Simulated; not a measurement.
## Atomic calculation, with input and output: Ra

- system: the neutral radium atom in the configuration [Rn] 5f1 7s1 (high spin).
- method: scalar-relativistic Kohn-Sham, PBE, spin-polarised, spherical densities, point nucleus (the in-house radial solver)

Results in brief:

- outcome: converged
- total energy: −24974.1560 hartree
- kinetic energy: 28897.1627 hartree
- electron–nucleus energy: −62827.5654 hartree
- Hartree energy: 9392.4362 hartree
- exchange–correlation energy: −436.189546 hartree
- radius at density 0.001 e/bohr³: 4.86 bohr
- SCF iterations: 38
- hardware: 1 thread of Arm Neoverse N1, 40 GiB of memory available, shared host
- wall time: 1.1 s

Input file:
```
Z 88
configuration [Rn] 5f1 7s1
relativity scalar-relativistic
functional pbe,pbe
spin polarised
nucleus point
c 137.035999084
```

Energies in input and log are in hartree, lengths in bohr.

Launched within a batch (the task file carries these settings):
```bash
python <driver script> task.json out
```

Log:
```
1s      1   1.0000       -3831.01345306
2s      1   1.0000        -704.13415147
2p      1   3.0000        -592.99713960
3s      1   1.0000        -174.74652775
3p      1   3.0000        -143.54082686
3d      1   5.0000        -114.68524271
4s      1   1.0000         -42.95715581
4p      1   3.0000         -32.75202051
4d      1   5.0000         -21.87788758
4f      1   7.0000         -10.12525793
5s      1   1.0000          -9.02077702
5p      1   3.0000          -5.97675584
5d      1   5.0000          -2.65423733
5f      1   1.0000          -0.01500360
6s      1   1.0000          -1.39760723
6p      1   3.0000          -0.72281950
7s      1   1.0000          -0.20893618
1s      2   1.0000       -3831.01325631
2s      2   1.0000        -704.13403810
2p      2   3.0000        -592.99704304
3s      2   1.0000        -174.74633333
3p      2   3.0000        -143.54063317
3d      2   5.0000        -114.68507374
4s      2   1.0000         -42.95691779
4p      2   3.0000         -32.75176982
4d      2   5.0000         -21.87760727
4f      2   7.0000         -10.12494209
5s      2   1.0000          -9.02010827
5p      2   3.0000          -5.97581629
5d      2   5.0000          -2.65266686
5f      2   0.0000           0.00018777
6s      2   1.0000          -1.39412686
6p      2   3.0000          -0.71600590
7s      2   0.0000          -0.17911990
Etot -24974.156023622065
Ekin 28897.162683064118
Encl -62827.56540971034
Eh 9392.436249444298
Exc -436.18954642014216
err 1.4861664691308458e-08
it 38
```

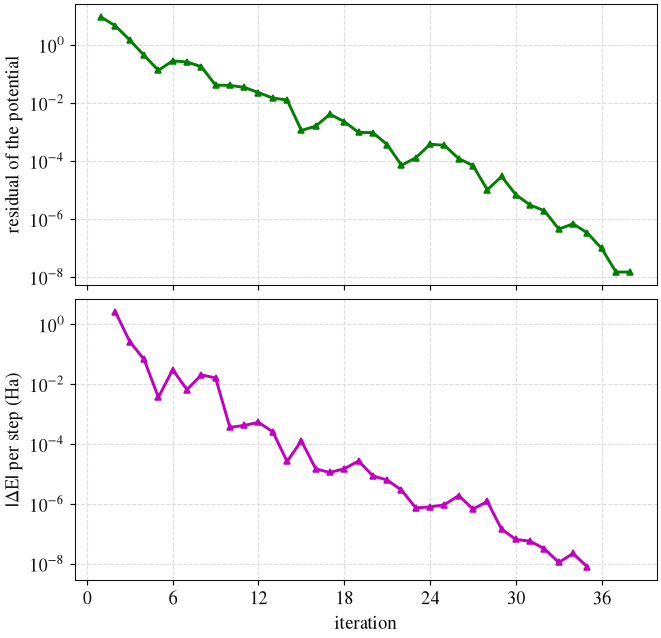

*Convergence: residual of the potential and change of the energy from step to step (the smallest changes aren't drawn) against the iteration.*

The residual falls unevenly and jumps up by a factor of two or more 4 times on the way down. It goes from 9.1 to 1.5×10⁻⁸ in 38 steps.

Orbitals:

| orbital | occupation | energy (eV) | ⟨r⟩ (bohr) | outer maximum (bohr) |
| --- | --- | --- | --- | --- |
| 1s up | 1 | −104247.2 | 0.01455 | 0.00877 |
| 1s down | 1 | −104247.2 | 0.01455 | 0.00877 |
| 2s up | 1 | −19160.5 | 0.06116 | 0.0516 |
| 2s down | 1 | −19160.5 | 0.06116 | 0.0516 |
| 2p up | 3 | −16136.3 | 0.05640 | 0.0436 |
| 2p down | 3 | −16136.3 | 0.05640 | 0.0436 |
| 3s up | 1 | −4755.1 | 0.1578 | 0.146 |
| 3s down | 1 | −4755.1 | 0.1578 | 0.146 |
| 3p up | 3 | −3905.9 | 0.1611 | 0.148 |
| 3p down | 3 | −3905.9 | 0.1611 | 0.148 |
| 3d up | 5 | −3120.7 | 0.1463 | 0.120 |
| 3d down | 5 | −3120.7 | 0.1463 | 0.120 |
| 4s up | 1 | −1168.9 | 0.3438 | 0.326 |
| 4s down | 1 | −1168.9 | 0.3438 | 0.326 |
| 4p up | 3 | −891.228 | 0.3687 | 0.346 |
| 4p down | 3 | −891.221 | 0.3687 | 0.346 |
| 4d up | 5 | −595.328 | 0.3842 | 0.350 |
| 4d down | 5 | −595.320 | 0.3842 | 0.350 |
| 4f up | 7 | −275.522 | 0.3877 | 0.308 |
| 4f down | 7 | −275.514 | 0.3877 | 0.308 |
| 5s up | 1 | −245.468 | 0.7315 | 0.688 |
| 5s down | 1 | −245.450 | 0.7314 | 0.688 |
| 5p up | 3 | −162.636 | 0.8256 | 0.765 |
| 5p down | 3 | −162.610 | 0.8255 | 0.765 |
| 5d up | 5 | −72.225 | 0.9959 | 0.881 |
| 5d down | 5 | −72.183 | 0.9957 | 0.881 |
| 6s up | 1 | −38.031 | 1.675 | 1.52 |
| 6s down | 1 | −37.936 | 1.672 | 1.52 |
| 6p up | 3 | −19.669 | 2.094 | 1.84 |
| 6p down | 3 | −19.484 | 2.081 | 1.83 |
| 7s up | 1 | −5.685 | 4.360 | 3.87 |
| 5f up | 1 | −0.408 | 14.13 | 15.3 |

Slater integrals of the outer shells (hartree):

```tsv
integral	value
F0(5f,5f)	0.0640
F2(5f,5f)	0.0281
F4(5f,5f)	0.0180
F6(5f,5f)	0.0132
F0(5f,7s)	0.0908
G3(5f,7s)	0.0104
F0(5f,6p)	0.1031
F2(5f,6p)	0.0193
G2(5f,6p)	0.0133
G4(5f,6p)	0.0090
F0(5f,6s)	0.1061
G3(5f,6s)	0.0106
F0(7s,7s)	0.2066
F0(7s,6p)	0.2521
G1(7s,6p)	0.0267
F0(7s,6s)	0.2585
G0(7s,6s)	0.0109
F0(6p,6p)	0.4303
F2(6p,6p)	0.2344
F0(6p,6s)	0.4727
```

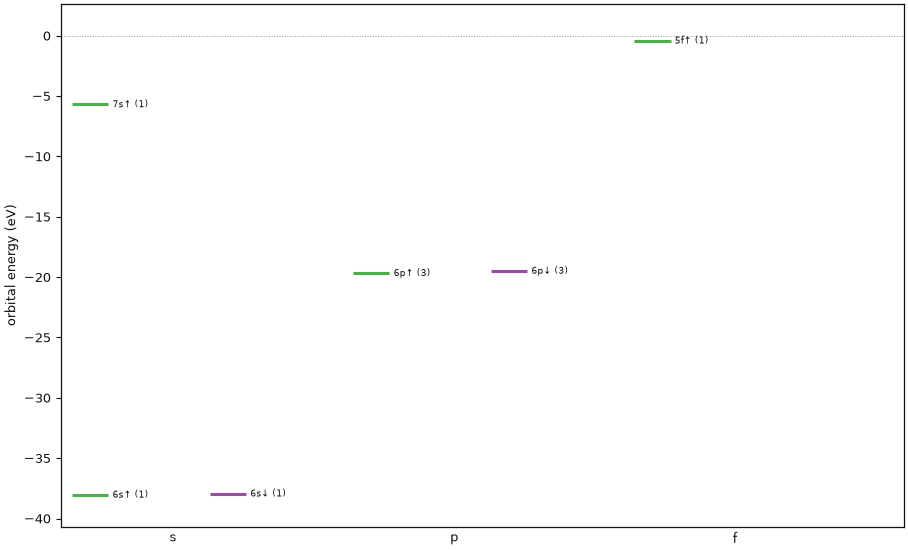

*The outer levels are drawn (occupations in brackets, up spins at the left of each column and down spins at the right).*

The highest occupied level is 5f up at −0.408 eV. The highest 4 occupied levels, from the top down, are 5f up (−0.408 eV), 7s up (−5.69 eV), 6p down (−19.5 eV), 6p up (−19.7 eV). The largest exchange splitting (down less up) among the shells drawn in both spins is that of 6p, 0.185 eV.

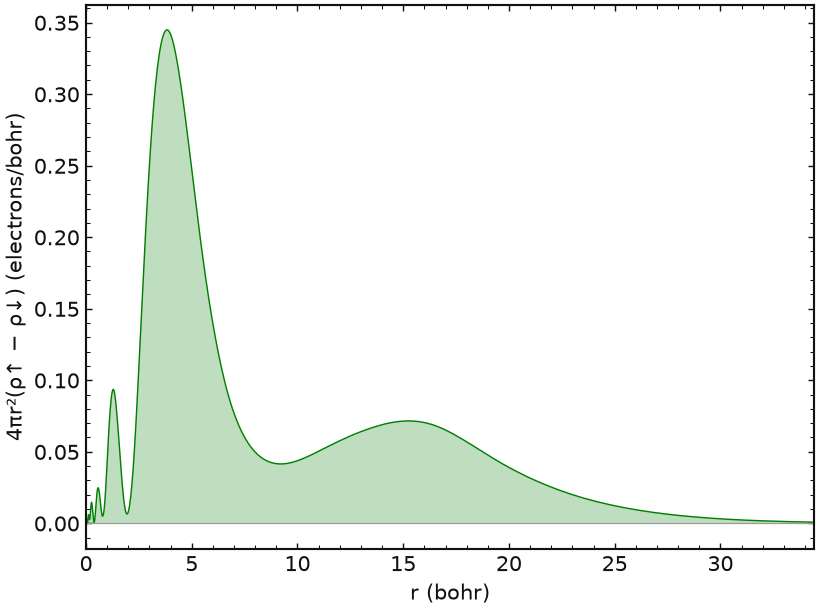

*The radial spin density.*

The curve integrates to 2 unpaired electrons, held by 5f (+1) and 7s (+1). Its largest value, 0.345 electrons/bohr, lies near r = 3.8 bohr. Regions of the opposite sign are negligible.

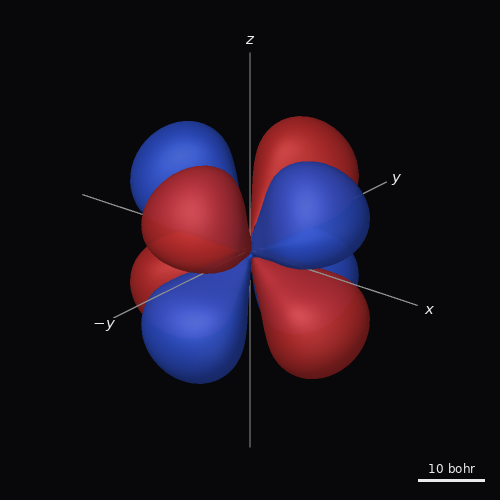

*The 5f(z(x²−y²)) orbital of up spin. The surface of constant |ψ| that holds about 85 % of the electron is drawn, blue where ψ is positive and red where it is negative. The radial function comes from the spherical calculation and is multiplied by a real spherical harmonic; the overall sign is chosen so that the largest lobe of P(r) is positive; at the scalar-relativistic level it is the large component.*

It has the plane xy and two diagonal planes as nodes and 1 radial node, at r = 0.489 bohr; the inner lobes are mostly hidden by the outer ones. The outermost maximum of P² lies at 15.3 bohr, ⟨r⟩ = 14.1 bohr, 90 % of the charge lies within 21.9 bohr, and the eigenvalue is −0.408 eV, with 1 electron in the shell for this spin.
